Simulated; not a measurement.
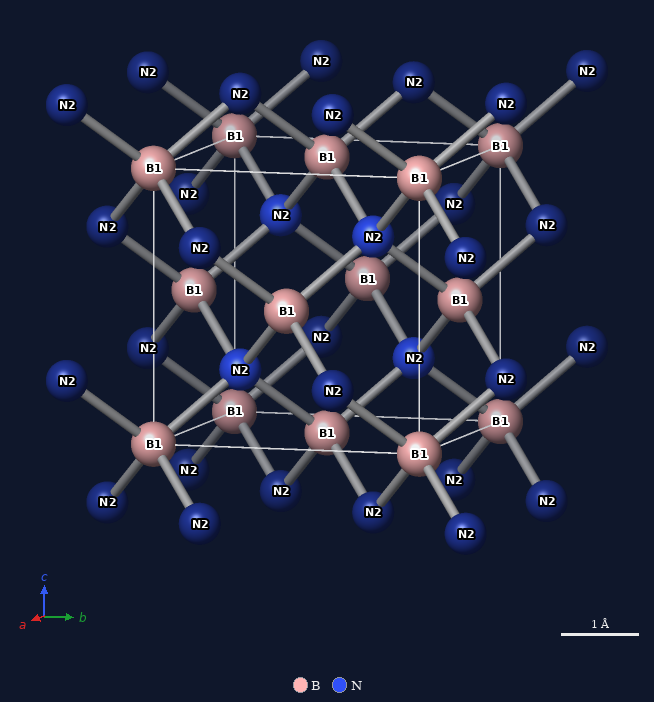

The structure (ball-and-stick view of the cell 4 times as large as that of the calculation, set on its symmetry axes, seen slightly off an axis; neighbours outside the cell are drawn fainter; atoms are numbered from 1 in the order of the input). An atom can appear more than once, as a periodic image.

# BN: Wannier-function calculation

The run: Wannier-function calculation of BN (F-43m, 2 atoms in the cell). Method and program: maximally localised Wannier functions of PBE bands, plane waves, PAW, no spin polarisation.

The structure was built on a prototype by a generator. The geometry comes from this level: r2SCAN. It belongs to a series of runs on one base structure; here: all s p, disentangled. Figures and captions count atoms from 1; the log counts them from 0 in places.

Output
```
scf.n_extra_bands = 8 over 4 filled bands (N_el = 8.0): the run solves 12 bands
Engine: dft, aarch64-unknown-linux-gnu
Pseudopotentials: kind: paw
Pseudopotential: B, paw, valence charge 3, recommended cutoff 420 eV (normal), B.paw
Pseudopotential: N, paw, valence charge 5, recommended cutoff 420 eV (normal), N.paw
Functional definition: PBE
  parameter kappa = 0.804
  parameter beta = 0.06672455060314922
  exchange = pbe_x(kappa = kappa, mu = beta*pi^2/3)
  correlation = pbe_c(beta = beta)
Crystal: 2 atoms, lattice volume = 11.758 Å³
Basis set: ecut = 420 eV, 259 PW (Γ)
Bands: 12, of which v1, the nominal top of the filled ones, is band 4 counted from 1 (3 counted from 0)
Symmetry: 24 space group operations
Space group: F-43m (ITA 216), of the structure as read, at distance tolerance 2.3e-5 Å
k-points: 47 of 1000 (time reversal used)
Non-local potential: B, projectors of the file, l = 0: 2, l = 1: 2, l = 2: 1
Non-local potential: N, projectors of the file, l = 0: 2, l = 1: 2, l = 2: 1
PAW form: soft (Blöchl's): semilocal exchange-correlation on the pseudo side does not see the compensation charge
PAW one-centre angular grid: B, 110 points (default); XC on 64 Gauss nodes
PAW one-centre angular grid: N, 110 points (default); XC on 64 Gauss nodes
Initial density: superposition of atomic densities (neutral atoms: chi_scale 0, normalization atom), corrected by the library's trained network
Initial wavefunctions: pseudopotential atomic-orbital guess
Functional: x = pbe(κ = 0.804, μ = 0.2195149727645171), c = pbe(β = 0.06672455060314922)
SCF iter   1: F=—  HF=-542.273585 eV  |F-HF|=—  |Δ(HF+E_count)|=         —  Δρ=1.53e-3  dr2=1.31e-4  ethr=1.77e-3  ⟨swp⟩=4.0  Hψ=2602  notcnv=0  defer=261
preconditioner: auto → none  [insulator: Δε(μ)=4.478 eV  Ē_g=27.202 eV  n_scr=0 (ndim 8)  ℏωp=30.6 eV  f_vac=0.000  ε∞_Penn≈2.3]
SCF iter   2: F=—  HF=-542.273663 eV  |F-HF|=—  |Δ(HF+E_count)|=   7.85e-5  Δρ=8.17e-4  dr2=2.19e-5  ethr=1.64e-6  ⟨swp⟩=2.1  Hψ=1178  notcnv=0  defer=268
SCF iter   3: F=—  HF=-542.273712 eV  |F-HF|=—  |Δ(HF+E_count)|=   4.92e-5  Δρ=3.47e-4  dr2=5.34e-6  ethr=2.74e-7  ⟨swp⟩=2.0  Hψ=577  notcnv=0  defer=213
iter 4 did not close the SCF: its close was put off for the readings that it lacked (scf_convergence_deferred on its scf_iter line)
SCF iter   4: F=-542.273726 eV  HF=-542.273726 eV  |F-HF|=1.62e-8  |Δ(HF+E_count)|=   1.38e-5  Δρ=2.20e-5  dr2=1.77e-8  ethr=6.68e-8  ⟨swp⟩=2.3  Hψ=578  notcnv=0  defer=241
iter 5 did not close the SCF: its close was put off for the readings that it lacked (scf_convergence_deferred on its scf_iter line)
SCF iter   5: F=-542.273726 eV  HF=-542.273726 eV  |F-HF|=3.75e-9  |Δ(HF+E_count)|=   1.83e-8  Δρ=7.11e-6  dr2=1.50e-9  ethr=2.22e-10  ⟨swp⟩=2.3  Hψ=534  notcnv=0  defer=241
SCF iter   6: F=-542.273726 eV  HF=-542.273726 eV  |F-HF|=1.88e-11  |Δ(HF+E_count)|=   4.22e-9  Δρ=8.84e-7  dr2=4.31e-11  ethr=1.87e-11  ⟨swp⟩=6.0  Hψ=3009  notcnv=0
SCF 1 converged in 6 iterations: F = -542.273726 eV  dr2 = 4.31e-11
  greatest PAW one-centre occupation: 0.787 electrons in one spin orbital (limit 2), on the N atom at site 1 (counted from 0), in its partial waves of l = 0
NSCF: frozen V_eff on 62 k-points
NSCF: frozen V_eff on 32 k-points
the Wannier pass solved 32 of the 512 points of its mesh, and has the states at the others by symmetry: states obtained by the crystal's operations at points that were solved too leave a residual of 4.02e-13 eV (read by the count's bands and the next), within 5.56e-6 eV
SCF converged after 6 iterations
Free energy (F): -542.273726 eV
Harris-Foulkes:  -542.273726 eV  (|F-HF|=1.88e-11)
Internal energy: -542.273726 eV  (E = F + TS)
E sigma→0 (E₀):  -542.273726 eV
Fermi energy:    11.251184 eV
--- Per-component energies (eV) ---
  E_band       = 26.837114
  E_kinetic    = 185.881380
  E_local      = -174.864237  (includes V_loc(G=0)·N_el)
  E_nonlocal   = 56.622732
  E_hartree    = 48.993465
  E_xc         = -93.512523
  E_vxc        = -116.316968  (∫ρ·V_xc dr)
  E_paw        = -206.478912  (= ΣΔE_a)
  E_vpaw       = -22.472832  (= ΣTr[D̂ρ^β])
  E_aug_tail   = 0.000104  (compensation charges beyond the density's cutoff)
  E_ewald      = -358.915735
  E_smearing   = -0.000000  (= −TS)
  E_closure    = -0.000000  (closes the sum)
  Σ components = -542.273726   (vs F -542.273726, Δ=0.00e0)
--- Band table (eV; the first three rows and the last of 47) ---
  k-point 0: bands = ["-9.0310", "11.2512", "11.2512", "11.2512", "20.1034", "20.1034", "20.1034", "21.6452", "36.0244", "39.0524", "39.0524", "39.6304"]
  k-point 1: bands = ["-8.7868", "9.9799", "10.9976", "10.9976", "20.3798", "20.4890", "20.4890", "22.4400", "35.7268", "36.4418", "36.4418", "39.3055"]
  k-point 2: bands = ["-8.0683", "7.2555", "10.4234", "10.4234", "20.7581", "21.2860", "21.2860", "24.1027", "34.9699", "34.9699", "35.0171", "39.1682"]
  k-point 46: bands = ["-3.1373", "3.3236", "4.6395", "4.8517", "20.0397", "24.3159", "25.4223", "27.3322", "30.7111", "37.0071", "41.0363", "44.6175"]
Wannier search: line search 1 of at most 3000: gauge-dependent spread (as the search counts it) 2.6084853 Å², largest recent change 8.7e-1 Å² and fall left 2.1e-3 Å² against conv_tol 1.0e-8 Å², 0 stops escaped
```

File rho_z.tsv
```
# z_ang	rho[e/angstrom^3]
# format = dft-planar-average/11
# lattice	0.000000000	1.804825453	1.804825453
# lattice	1.804825453	0.000000000	1.804825453
# lattice	1.804825453	1.804825453	0.000000000
# sites	2
# site	5	0.000000000	0.000000000	0.000000000
# site	7	0.902412727	0.902412727	0.902412727
0.000000	7.298525e-1
0.141800	9.008997e-1
0.283601	1.051816e0
0.425401	1.137816e0
0.567202	1.139472e0
0.709002	1.071698e0
0.850803	9.608745e-1
0.992603	8.225748e-1
1.134404	6.714021e-1
1.276204	5.330266e-1
1.418005	4.284976e-1
1.559805	3.616376e-1
1.701606	3.283887e-1
1.843406	3.243893e-1
1.985207	3.456469e-1
2.127007	3.918311e-1
2.268808	4.675101e-1
2.410608	5.795876e-1
```

File wannier.spreads.toml
```
omega_i_ang2 = 4.545111694734004
omega_d_ang2 = 0.039729792270034855
omega_od_ang2 = 0.7677360941516541
omega_total_ang2 = 5.352577581155693
least_projectability = 0.6113658187101907
b_vectors_match_mmn = true
n_iter = 28
converged = true
rejected_fitted_steps = 0
dis_converged = true
dis_n_iter = 104
dis_n_moved = 0
dis_level_miss = 0.0008697151550584139

[[wannier]]
r = [1.1064501817877803, 1.1064501746650408, 1.1064501793414734]
spread = 0.5319737451666251

[[wannier]]
r = [1.106450167628884, 0.6983752779358234, 0.6983752729610911]
spread = 0.5319737538513087

[[wannier]]
r = [0.6983752748499742, 0.6983752801829939, 1.106450169753658]
spread = 0.5319737575096921

[[wannier]]
r = [0.6983752830976048, 1.1064501745712985, 0.698375284762738]
spread = 0.5319737629298134

[[wannier]]
r = [0.3391418395648925, 0.33914184724864876, -0.33914184765704203]
spread = 0.806170637950296

[[wannier]]
r = [0.3391418486740789, -0.3391418385572618, 0.3391418451253344]
spread = 0.8061706402234925

[[wannier]]
r = [-0.33914184904008693, 0.339141840605804, 0.3391418432577031]
spread = 0.8061706407984134

[[wannier]]
r = [-0.3391418393654845, -0.3391418496894193, -0.3391418404627449]
spread = 0.8061706427258568

[[curvature_check]]
after_line_search = 11
omega_tilde_before_ang2 = 2.5962414609488174
krylov_steps = 115
lowest_ritz_value_ang2 = -0.999757382420162
residual_ang2 = 1.131964329471999e-17
settled = true
first_negative_step = 3
curvature_along_ang2 = -0.3604747083445789
angle_rad = 1.5707963267948966
omega_tilde_after_ang2 = 1.9569649419042767
outcome = "escaped"

[[curvature_check]]
after_line_search = 28
omega_tilde_before_ang2 = 0.8074658864216889
krylov_steps = 18
lowest_ritz_value_ang2 = 0.21458333423742187
residual_ang2 = 8.181357693910607e-10
settled = true
outcome = "no-negative-curvature"
```

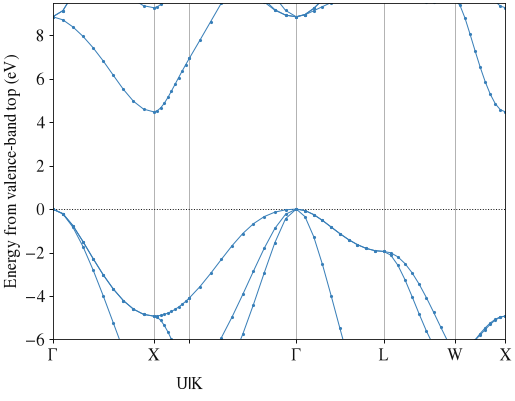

Band structure along Γ–X–U|K–Γ–L–W–X, with energies from the valence-band top. There is a gap of 4.48 eV on this path, indirect, from Γ to X.

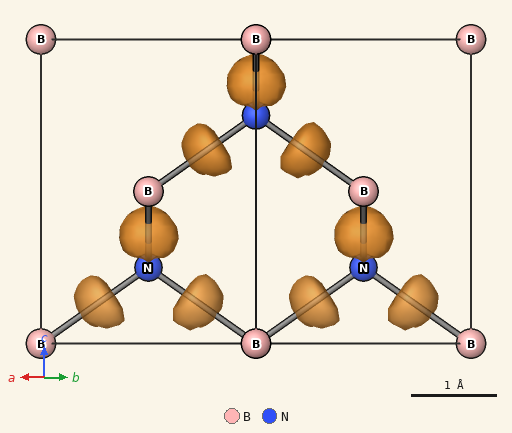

Isosurface of the ELF at 0.85 (orange), seen along [110]. Only the valence region is drawn (cores and ρ < 0.01 e/Å³ removed). Sticks mark near contacts. The outline is the cell set on symmetry axes. Along the contacts the grid gives the following. Core electrons are frozen (PAW), so the fields are smoothed inside the atomic spheres.

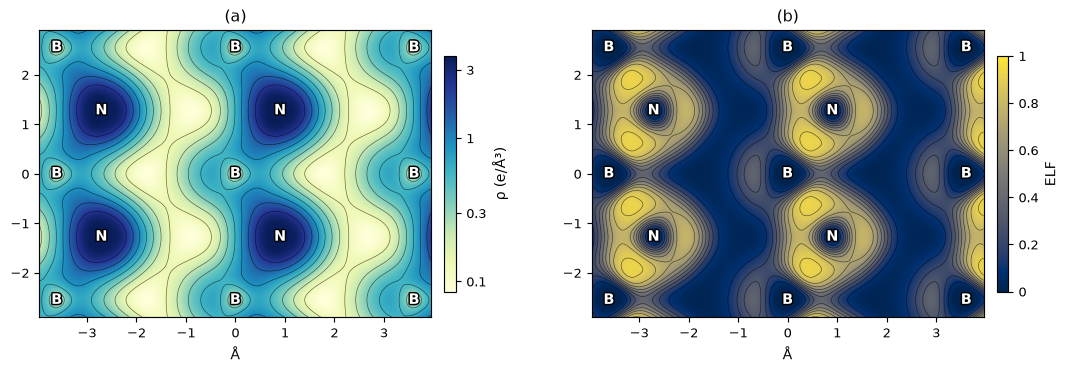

(a) valence pseudo-density; (b) electron localisation function on the (101) plane of the conventional cell. B–N (1.56 Å): the density is about 1.4 e/Å³ at the midpoint; the ELF peaks at about 0.95 between the atoms (a shared but strongly polarised pair). Away from the nuclei the density in this plane falls to 0.09 e/Å³ at its lowest.

This output came from the following input.

Input file
```yaml
crystal:
  lattice:
    - [0.0, 1.8048254535, 1.8048254535]
    - [1.8048254535, 0.0, 1.8048254535]
    - [1.8048254535, 1.8048254535, 0.0]
  atoms:
    - { symbol: B, position: [0.0, 0.0, 0.0] }
    - { symbol: "N", position: [0.25, 0.25, 0.25] }
kpoints:
  mp_grid: { grid: [10, 10, 10] }
  band_path:
    path:
      - [[0.0, 0.0, 0.0], [-0.5, -0.5, -4.764139539793e-34], [-0.375, -0.375, 0.25]]
      - [[-0.375, -2.979965921045e-17, 0.375], [0.0, 0.0, 0.0], [4.842786532631e-18, 4.842786532631e-18, 0.5], [-0.5, -0.25, 0.25], [-0.5, -0.5, -4.764139539793e-34]]
    npoints: 10
hamiltonian:
  xc: pbe
scf:
  occupations: { method: fixed }
  n_extra_bands: 8
output:
  forces: false
  stress: false
  eigenvalues: true
  wannier:
    kmesh: [8, 8, 8]
    projections:
      - { species: "N", l: s, shell: 2 }
      - { species: "N", l: p, shell: 2 }
      - { species: B, l: s, shell: 2 }
      - { species: B, l: p, shell: 2 }
    minimise: true
    write_hr: true
    conv_tol: 1.0e-08
    max_iter: 3000
    disentanglement: { window: [-14.75, 31.73], frozen_window: [3.25, 17.23] }
  write_density: true
  write_potential: true
  elf: true
  volumetric_format: npy
```

File wannier.win
```
! dft wannier90 interface
! projections by site (counted from 0) and shell: 1 2S, 1 2P, 0 2S, 0 2P
! states of the run's bands (counted from 1): 1-9
num_bands = 9
num_wann  = 8
num_iter  = 2000
conv_tol = 1e-8
conv_window = 5
dis_win_min = -14.75
dis_win_max = 31.73
dis_froz_min = 3.25
dis_froz_max = 17.23
dis_num_iter = 10000
guiding_centres = true
write_hr = true

begin unit_cell_cart
Ang
                      0.0             1.8048254535             1.8048254535
             1.8048254535                      0.0             1.8048254535
             1.8048254535             1.8048254535                      0.0
end unit_cell_cart

begin atoms_frac
B                        0.0                      0.0                      0.0
N                       0.25                     0.25                     0.25
end atoms_frac

mp_grid = 8 8 8
```

Run as:
```bash
dft run input.yaml --threads 4 --pin off --max-ram 3686MiB --backend cpu --events-out ev --progress --plain --runs-dir out
```

Key numbers

| quantity | value |
| --- | --- |
| outcome | converged |
| space group (tolerance 0.01 Å) | F-43m (216) |
| electrons treated | 8 |
| free energy | −542.2737 eV |
| total spread of the Wannier functions | 5.353 Å² |
| Fermi energy | 11.251 eV |
| gap on the k-point mesh | 4.48 eV |
| hardware | 4 threads of Arm Neoverse V1, 24 GiB of memory available, shared host |
| wall time | 2.3 s (CPU time 7.1 s) |
| peak memory | 0.3 GiB |
